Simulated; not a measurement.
## C$_{2}$H$_{3}$Si: geometry relaxation

- system: C$_{2}$H$_{3}$Si, multiplicity 2, SMILES [CH]=[Si]=C
- method: UKS r2SCAN-D4/def2-TZVP

Figures and captions count atoms from 1; the log counts them from 0 in places.

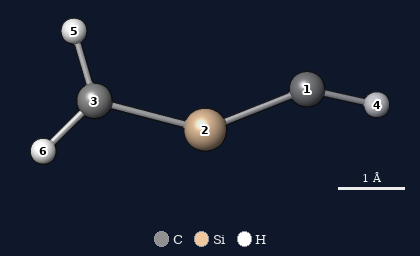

The input geometry (ball-and-stick view, seen at a tilt; atoms are numbered from 1 in the order of the input).

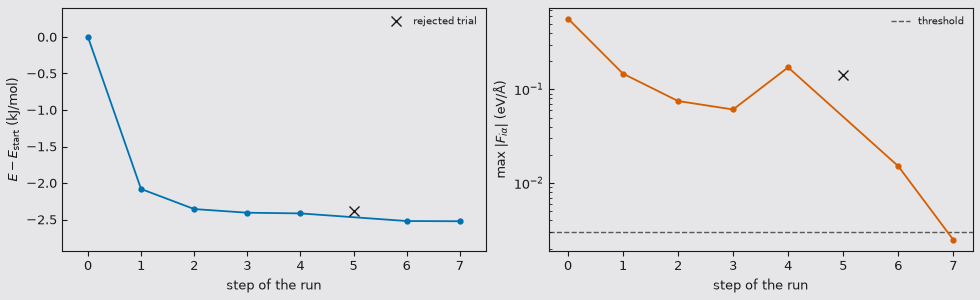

Progress of the relaxation, step by step (the first geometry is step 0 here and step 1 in the log).

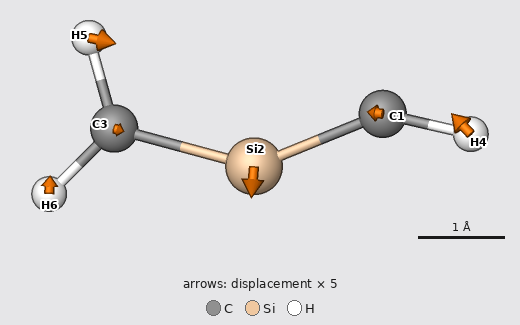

The starting structure with the displacements as orange arrows, magnified 5 times (ball-and-stick view, seen at a tilt). The two geometries are laid on each other by the best rigid fit. After 7 geometry steps the energy has fallen by 2.52 kJ/mol. Largest force component: 0.57 eV/Å at the start, 0.0025 eV/Å at the end. The line search rejected the trial step at point 5 (counted from 0) and went back. Si2 moves most after the best rigid fit: 0.077 Å. By element the largest moves are Si 0.077 Å, H 0.069 Å, C 0.040 Å. Among the contacts that change: C1–H4 1.097 → 1.079 Å, Si2–C3 1.756 → 1.745 Å. Among the angles that change: C1–Si2–C3 144.2° → 138.8°. (Atoms are counted from 1 in the order of the input.)

The input that produced these results follows, with the program's output.

## The input
```yaml
crystal:
  periodic: [false, false, false]
  atoms:
    - { symbol: C, position_ang: [-1.523971, -0.869059, -0.748765] }
    - { symbol: Si, position_ang: [-0.380492, 0.272248, -0.280666] }
    - { symbol: C, position_ang: [1.130516, 0.503359, 0.582859] }
    - { symbol: H, position_ang: [-2.467588, -1.051475, -1.278089] }
    - { symbol: H, position_ang: [1.648424, -0.351484, 1.046656] }
    - { symbol: H, position_ang: [1.593111, 1.496421, 0.677995] }
magnetization:
  spin_polarized: true
  initial_magnetization: 1
basis:
  gaussian: { orbitals: def2-TZVP }
hamiltonian:
  xc: r2scan
  dispersion: d4
output:
  forces: true
relax:
  f_tol: 0.003
  max_steps: 120
```

Launched with:
```bash
dft run input.yaml --threads 1 --pin off --max-ram 2560MiB --backend cpu --events-out ev --progress --plain --runs-dir out
```

## What the program printed
```
The last accepted step is kept in [file] (removed where the run ends without a failure and the disk answers)
Engine: dft, aarch64-unknown-linux-gnu
Functional definition: r2SCAN
  parameter k0 = 0.174
  parameter k1 = 0.065
  parameter a1 = 4.9479
  exchange = r2scan_x(k0 = k0, k1 = k1, a1 = a1)
  correlation = r2scan_c
744 factors; their error is unknown
mean field evaluation 1: about -9980.3462 eV, gradient 5.1e1 eV
mean field evaluation 2: about -9951.3162 eV, gradient 7.8e1 eV
mean field evaluation 4: about -9989.0411 eV, gradient 2.8e1 eV
mean field evaluation 8: about -9994.3528 eV, gradient 3.2e-1 eV
mean field evaluation 16: about -9994.3599 eV, gradient 2.2e-1 eV
mean field evaluation 32: about -9994.3601 eV, gradient 1.6e-5 eV
mean field -9994.36010340 eV, -367.2859593793 hartree, gradient 1.6e-5 eV, S^2 1.003246; 2 other end points of the search recorded, 0 dependent functions left out
the calculation of the forces begins
reference -9994.36011571 eV, -367.2859598316 hartree; 15, 14 occupied and 102, 103 virtual orbitals, 744 factors
relax step   1: F+E_penalty+E_count = -9994.38303901 eV  Δ(F+E_penalty+E_count) = +0.000e0 eV  max|allowed force component| = 5.691e-1 eV/Å  Δτ_max = 0.0000 Å  (73 SCF iters, accepted)
these checks for a lower state are left out or cut short: starts, cluster_reference, orbital_swaps, neighbouring_geometries, increment
744 factors; their error is unknown
mean field -9994.38162993 eV, -367.2867504647 hartree, gradient 1.8e-5 eV, S^2 1.007276; 0 other end points of the search recorded, 0 dependent functions left out
the calculation of the forces begins
reference -9994.38164221 eV, -367.2867509159 hartree; 15, 14 occupied and 102, 103 virtual orbitals, 744 factors
relax step   2: F+E_penalty+E_count = -9994.40461215 eV  Δ(F+E_penalty+E_count) = -2.157e-2 eV  max|allowed force component| = 1.470e-1 eV/Å  Δτ_max = 0.0257 Å  (52 SCF iters, accepted)
these checks for a lower state are left out or cut short: starts, cluster_reference, orbital_swaps, neighbouring_geometries, increment
744 factors; their error is unknown
mean field -9994.38444576 eV, -367.2868539446 hartree, gradient 1.8e-5 eV, S^2 1.014903; 0 other end points of the search recorded, 0 dependent functions left out
the calculation of the forces begins
reference -9994.38445803 eV, -367.2868543955 hartree; 15, 14 occupied and 102, 103 virtual orbitals, 744 factors
relax step   3: F+E_penalty+E_count = -9994.40746193 eV  Δ(F+E_penalty+E_count) = -2.850e-3 eV  max|allowed force component| = 7.506e-2 eV/Å  Δτ_max = 0.0155 Å  (53 SCF iters, accepted)
these checks for a lower state are left out or cut short: starts, cluster_reference, orbital_swaps, neighbouring_geometries, increment
744 factors; their error is unknown
mean field -9994.38495965 eV, -367.2868728298 hartree, gradient 1.5e-5 eV, S^2 1.027304; 0 other end points of the search recorded, 0 dependent functions left out
the calculation of the forces begins
reference -9994.38497193 eV, -367.2868732811 hartree; 15, 14 occupied and 102, 103 virtual orbitals, 744 factors
relax step   4: F+E_penalty+E_count = -9994.40798105 eV  Δ(F+E_penalty+E_count) = -5.191e-4 eV  max|allowed force component| = 6.095e-2 eV/Å  Δτ_max = 0.0106 Å  (51 SCF iters, accepted)
these checks for a lower state are left out or cut short: starts, cluster_reference, orbital_swaps, neighbouring_geometries, increment
744 factors; their error is unknown
mean field evaluation 64: about -9994.3850 eV, gradient 1.0e-3 eV
mean field -9994.38501601 eV, -367.2868749010 hartree, gradient 4.4e-5 eV, S^2 1.077486; 0 other end points of the search recorded, 0 dependent functions left out
the calculation of the forces begins
reference -9994.38502832 eV, -367.2868753533 hartree; 15, 14 occupied and 102, 103 virtual orbitals, 744 factors
relax step   5: F+E_penalty+E_count = -9994.40807937 eV  Δ(F+E_penalty+E_count) = -9.833e-5 eV  max|allowed force component| = 1.716e-1 eV/Å  Δτ_max = 0.0558 Å  (48 SCF iters, accepted)
these checks for a lower state are left out or cut short: starts, cluster_reference, orbital_swaps, neighbouring_geometries, increment
744 factors; their error is unknown
mean field -9994.38467733 eV, -367.2868624546 hartree, gradient 1.9e-5 eV, S^2 1.073813; 0 other end points of the search recorded, 0 dependent functions left out
the calculation of the forces begins
reference -9994.38468964 eV, -367.2868629072 hartree; 15, 14 occupied and 102, 103 virtual orbitals, 744 factors
relax step   6: F+E_penalty+E_count = -9994.40775758 eV  Δ(F+E_penalty+E_count) = +3.218e-4 eV  max|allowed force component| = 1.422e-1 eV/Å  Δτ_max = 0.0287 Å  (49 SCF iters, rejected (line search))
these checks for a lower state are left out or cut short: starts, cluster_reference, orbital_swaps, neighbouring_geometries, increment
744 factors; their error is unknown
mean field -9994.38609958 eV, -367.2869147215 hartree, gradient 1.8e-5 eV, S^2 1.069972; 0 other end points of the search recorded, 0 dependent functions left out
the calculation of the forces begins
reference -9994.38611189 eV, -367.2869151737 hartree; 15, 14 occupied and 102, 103 virtual orbitals, 744 factors
relax step   7: F+E_penalty+E_count = -9994.40916117 eV  Δ(F+E_penalty+E_count) = -1.082e-3 eV  max|allowed force component| = 1.517e-2 eV/Å  Δτ_max = 0.0143 Å  (51 SCF iters, accepted)
these checks for a lower state are left out or cut short: starts, cluster_reference, orbital_swaps, neighbouring_geometries, increment
744 factors; their error is unknown
mean field -9994.38613187 eV, -367.2869159080 hartree, gradient 1.9e-5 eV, S^2 1.066311; 0 other end points of the search recorded, 0 dependent functions left out
the calculation of the forces begins
reference -9994.38614417 eV, -367.2869163602 hartree; 15, 14 occupied and 102, 103 virtual orbitals, 744 factors
relax step   8: F+E_penalty+E_count = -9994.40919135 eV  Δ(F+E_penalty+E_count) = -3.018e-5 eV  max|allowed force component| = 2.490e-3 eV/Å  Δτ_max = 0.0041 Å  (50 SCF iters, accepted)
744 factors; their error is unknown
mean field evaluation 96: about -9994.3398 eV, gradient 1.3e0 eV
mean field -9994.38613187 eV, -367.2869159080 hartree, gradient 2.9e-5 eV, S^2 1.066311; 3 other end points of the search recorded, 0 dependent functions left out
the calculation of the forces begins
reference -9994.38614417 eV, -367.2869163602 hartree; 15, 14 occupied and 102, 103 virtual orbitals, 744 factors
Total energy: -9994.40920365 eV, -367.2877637804 hartree
Atom 0 at    -1.489702    -0.858734    -0.731199 Å, force    -0.002491    -0.001639    -0.001136 eV/Å
Atom 1 at    -0.396125     0.344837    -0.299611 Å, force     0.001954     0.000770     0.001055 eV/Å
Atom 2 at     1.108631     0.500797     0.569501 Å, force    -0.000576     0.000048    -0.000365 eV/Å
Atom 3 at    -2.414550    -1.078529    -1.242532 Å, force     0.000793     0.000475     0.000334 eV/Å
Atom 4 at     1.588491    -0.363530     1.014290 Å, force     0.000299     0.000465     0.000090 eV/Å
Atom 5 at     1.603255     1.455170     0.689541 Å, force     0.000021    -0.000119     0.000021 eV/Å
Dipole moment:     0.076017     0.162447     0.015560 e Å
```

## Trajectory as extended XYZ (Å, eV, eV/Å), 8 frames, from step=1 to step=8
```
6
Properties=species:S:1:pos:R:3:forces:R:3 step=1 energy=-9994.38304
C    -1.5240   -0.8691   -0.7488   -0.3014  -0.0222  -0.1775
Si   -0.3805    0.2722   -0.2807    0.0893   0.0287   0.0520
C     1.1305    0.5034    0.5829    0.1571  -0.0742   0.1064
H    -2.4676   -1.0515   -1.2781    0.5526   0.1431   0.3030
H     1.6484   -0.3515    1.0467   -0.2454   0.4938  -0.2353
H     1.5931    1.4964    0.6780   -0.2522  -0.5691  -0.0486
6
Properties=species:S:1:pos:R:3:forces:R:3 step=2 energy=-9994.40461
C    -1.5138   -0.8657   -0.7440   -0.0508  -0.0239  -0.0250
Si   -0.3828    0.2844   -0.2825    0.0671   0.0619   0.0305
C     1.1224    0.4997    0.5798   -0.0273  -0.0690  -0.0105
H    -2.4452   -1.0491   -1.2656    0.1368   0.0381   0.0738
H     1.6333   -0.3463    1.0365   -0.0640   0.1399  -0.0612
H     1.5861    1.4770    0.6759   -0.0616  -0.1470  -0.0076
6
Properties=species:S:1:pos:R:3:forces:R:3 step=3 energy=-9994.40746
C    -1.5057   -0.8628   -0.7395    0.0092  -0.0465   0.0090
Si   -0.3834    0.2968   -0.2868    0.0143   0.0751  -0.0026
C     1.1188    0.4969    0.5723   -0.0412  -0.0232  -0.0023
H    -2.4328   -1.0515   -1.2565   -0.0193  -0.0039  -0.0104
H     1.6203   -0.3468    1.0310    0.0157  -0.0140   0.0066
H     1.5827    1.4674    0.6795    0.0214   0.0126  -0.0002
6
Properties=species:S:1:pos:R:3:forces:R:3 step=4 energy=-9994.40798
C    -1.5034   -0.8642   -0.7379    0.0233  -0.0261   0.0138
Si   -0.3872    0.3059   -0.2907    0.0397   0.0609   0.0152
C     1.1164    0.4977    0.5710   -0.0455  -0.0561   0.0001
H    -2.4303   -1.0553   -1.2543   -0.0295  -0.0109  -0.0152
H     1.6169   -0.3472    1.0290   -0.0064  -0.0268  -0.0041
H     1.5876    1.4630    0.6830    0.0184   0.0589  -0.0098
6
Properties=species:S:1:pos:R:3:forces:R:3 step=5 energy=-9994.40808
C    -1.4860   -0.8506   -0.7347    0.0777   0.0104   0.0521
Si   -0.3976    0.3589   -0.3049    0.0582  -0.0045   0.0354
C     1.1117    0.5031    0.5700   -0.1716  -0.0221  -0.0968
H    -2.4102   -1.0934   -1.2330   -0.0472   0.0086  -0.0357
H     1.5740   -0.3731    1.0084    0.0482   0.0161   0.0237
H     1.6081    1.4552    0.6941    0.0347  -0.0085   0.0212
6
Properties=species:S:1:pos:R:3:forces:R:3 step=6 energy=-9994.40776 accepted=F
C    -1.4903   -0.8652   -0.7115   -0.0642   0.0132  -0.0848
Si   -0.3979    0.3495   -0.3008   -0.0540  -0.0170  -0.0227
C     1.1041    0.5006    0.5649    0.1422   0.0419   0.0965
H    -2.4033   -1.0727   -1.2516    0.0195  -0.0232   0.0447
H     1.5839   -0.3656    1.0091   -0.0225   0.0258  -0.0163
H     1.6036    1.4535    0.6898   -0.0210  -0.0407  -0.0174
6
Properties=species:S:1:pos:R:3:forces:R:3 step=7 energy=-9994.40916
C    -1.4888   -0.8572   -0.7315    0.0152   0.0057   0.0091
Si   -0.3966    0.3487   -0.3008   -0.0032  -0.0082  -0.0004
C     1.1086    0.5013    0.5693   -0.0140  -0.0011  -0.0080
H    -2.4133   -1.0820   -1.2406   -0.0056   0.0033  -0.0048
H     1.5852   -0.3654    1.0128    0.0055   0.0024   0.0026
H     1.6049    1.4546    0.6908    0.0021  -0.0020   0.0015
6
Properties=species:S:1:pos:R:3:forces:R:3 step=8 energy=-9994.40919
C    -1.4897   -0.8587   -0.7312   -0.0025  -0.0016  -0.0011
Si   -0.3961    0.3448   -0.2996    0.0020   0.0008   0.0011
C     1.1086    0.5008    0.5695   -0.0006   0.0000  -0.0004
H    -2.4146   -1.0785   -1.2425    0.0008   0.0005   0.0003
H     1.5885   -0.3635    1.0143    0.0003   0.0005   0.0001
H     1.6033    1.4552    0.6895    0.0000  -0.0001   0.0000
```

## Summary

- outcome: converged
- total energy: −9994.4092 eV
- mean-field energy: −9994.3861 eV
- ⟨S²⟩: 1.066
- largest force (length of the vector) at the end: 0.003 eV/Å
- hardware: 1 thread of Arm Neoverse V1, 24 GiB of memory available, shared host
- wall time: 73 s
- peak memory: 0.23 GiB

## Remarks

⟨S²⟩ is 1.07 against 0.75 for a pure state: the solution is spin-contaminated.
